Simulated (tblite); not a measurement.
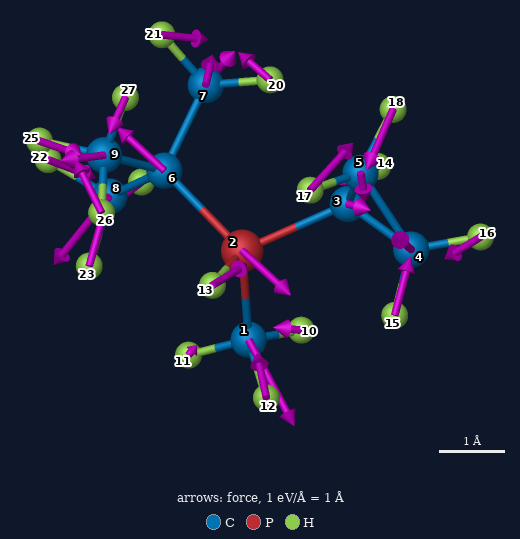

Starting geometry of C₈H₁₈P (charge +1) with the computed forces as purple arrows. A ball-and-stick model, seen at a tilt.

All numbers below come from GFN2-xTB geometry optimisation, gas phase (tblite 0.8.0). 

> What follows when this structure is relaxed?

It isn't relaxed: the largest force vector, on a C atom, is 1.62 eV/Å. The final displacements have little in common with the starting forces (cosine between the two patterns 0.13). The atom that moves furthest after the best rigid fit is an H atom (1.39 Å). Largest moves by element: H 1.39 Å, C 0.80 Å, P 0.20 Å. Some distances before and after: H–P 1.437 → 1.382 Å, C–P 1.803 → 1.852 Å, C–H 1.128 → 1.091 Å, C–C 1.524 → 1.489 Å. Bond angles that change, for instance: H–C–H 120.4° → 113.5°, P–C–C 112.0° → 118.8°, P–C–C 114.1° → 107.5°. Among other motions, torsion angles change about C–P by about 50°, C–C by about 40°, C–C by about 35°. The energy falls by 1.208 eV in 197 geometry steps.
